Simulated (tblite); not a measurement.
# Frequency calculation of C₄H₁₄AlNS

- system: C₄H₁₄AlNS
- method: GFN2-xTB harmonic vibrations, gas phase (tblite 0.8.0)

It belongs to a series of runs on one base structure; here: H on S replaced by iPr.

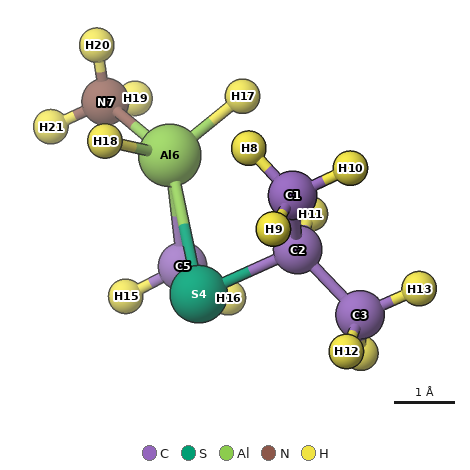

Figure 1. The input geometry (ball-and-stick view, seen at an oblique angle; atoms are numbered from 1 in the order of the input). Sticks mark near contacts.

**Input file**
```
{"job": {"kind": "ir", "xc": "GFN2-xTB", "basis": "xTB"}, "charge": 0, "multiplicity": 1}
C     -1.577485     1.571184     0.378569
C     -1.478292     0.078379     0.126107
C     -2.838406    -0.590535     0.024414
S     -0.521649    -0.195255    -1.421553
C      0.788904    -1.359118    -0.810925
Al     1.475497     0.292876     0.134333
N      3.438405    -0.241341     0.436021
H     -0.571580     1.987633     0.487630
H     -2.065081     2.066362    -0.458819
H     -2.144116     1.768710     1.287508
H     -0.886525    -0.392858     0.920542
H     -3.413550    -0.145175    -0.784417
H     -3.388636    -0.470940     0.956447
H     -2.725986    -1.652447    -0.181042
H      1.333955    -1.603589    -1.734236
H      0.274749    -2.275960    -0.509442
H      1.127636     0.496427     1.651748
H      1.812711     1.563919    -0.714964
H      3.556218    -1.051463     1.038855
H      3.834622     0.565981     0.905366
H      3.959691    -0.395847    -0.423209
```

The first line tells a small driver script what to run in tblite; the rest is the geometry in Å.

Machine: 1 CPU thread, shared host.

Command:
```bash
OMP_NUM_THREADS=1 python <driver script> task.json out
```

**What the program printed**
```
mode    cm-1     km/mol
  1      46.8     10.01
  2      74.9     12.88
  3      97.8      4.11
  4     121.1      7.60
  5     133.7      2.30
  6     151.7     13.92
  7     197.6      2.77
  8     212.2      1.51
  9     244.4      3.83
 10     269.3      5.81
 11     302.5      3.88
 12     321.2      0.40
 13     340.4     25.71
 14     372.6     23.76
 15     385.6     39.47
 16     424.1      0.80
 17     542.1    148.52
 18     566.0     15.58
 19     601.0     16.93
 20     646.0     32.70
 21     674.0     36.58
 22     703.6    524.24
 23     792.4    488.93
 24     930.6      0.58
 25     943.4      5.49
 26     978.9      0.48
 27     996.3      7.43
 28    1064.2      5.96
 29    1080.1      4.96
 30    1149.2      6.74
 31    1162.9     17.22
 32    1207.9    301.89
 33    1232.7     20.84
 34    1292.3      2.22
 35    1395.7     10.62
 36    1409.7      4.19
 37    1429.1      6.80
 38    1471.7      2.17
 39    1480.5      0.46
 40    1487.0      4.74
 41    1487.8     37.85
 42    1495.2     30.33
 43    1496.4      1.48
 44    1656.6    409.72
 45    1687.1    164.62
 46    2871.4     35.17
 47    2886.7     20.63
 48    2920.8     31.61
 49    2951.1     38.12
 50    3007.9     11.31
 51    3014.6     66.45
 52    3028.5      7.55
 53    3035.0     33.65
 54    3040.3     15.73
 55    3378.8     31.87
 56    3387.7      7.82
 57    3415.7     12.23
```

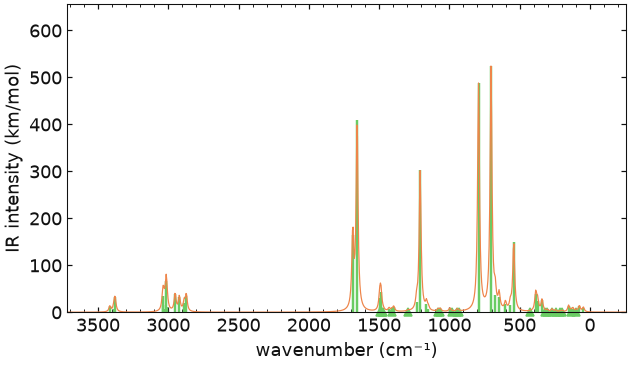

Figure 2. Harmonic infrared spectrum, unscaled: sticks (degenerate modes added up, dark ones marked on the axis) with a Lorentzian envelope of 16 cm⁻¹ full width, scaled to the tallest stick. 57 modes from 47 to 3416 cm⁻¹, none imaginary. The strongest line is at 704 cm⁻¹ (524 km/mol).

**Results in brief**

- outcome: converged
- total energy: −624.3502 eV
- zero-point energy: 105.3520 kcal/mol
- wall time: 0.75 s
- peak memory: 0.18 GiB

Hardware: one thread of Arm Neoverse V2. The machine was shared with other jobs.
